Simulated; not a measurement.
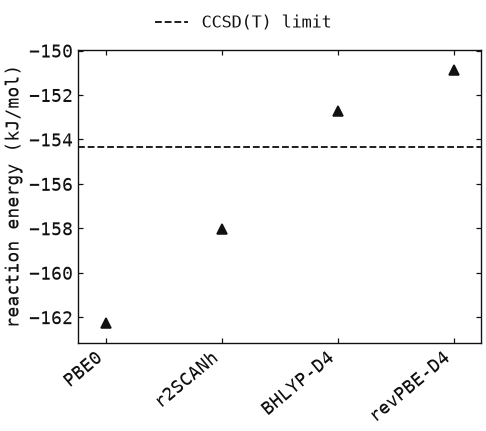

Electronic reaction energy of C₂H₄F₂Se (CC(F)(F)[SeH]) + BH₃ (B) → BH₃Se (B[SeH]) + C₂H₄F₂ (CC(F)F) (SMILES in brackets) at several levels (functionals in def2-TZVPP unless a basis is named), isolated molecules at PBE0-D4 triple-zeta geometries, minima by their frequencies, no zero-point or thermal terms. The line is frozen-core CCSD(T) at the basis limit (MP2 extrapolated from triple and quadruple zeta, plus CCSD(T) less MP2 in a smaller set). No dispersion term is added to PBE0 and r2SCANh.

Question: What range do the values span, the line included?

Answer: From −162.3 kJ/mol (PBE0) to −150.9 kJ/mol (revPBE-D4).

Question: What do zero-point energy and temperature add?

Answer: Zero-point change 15.3 kJ/mol; at 298.15 K and 1 bar the CCSD(T) limit plus thermal terms gives an enthalpy of reaction of −142.7 and a free energy of −148.2 kJ/mol (harmonic PBE0-D4 modes, ideal gas).

Known limits of this run: no scalar relativity up to krypton; outer-core shells are correlated without core-valence functions, which makes the correlated values less sure.
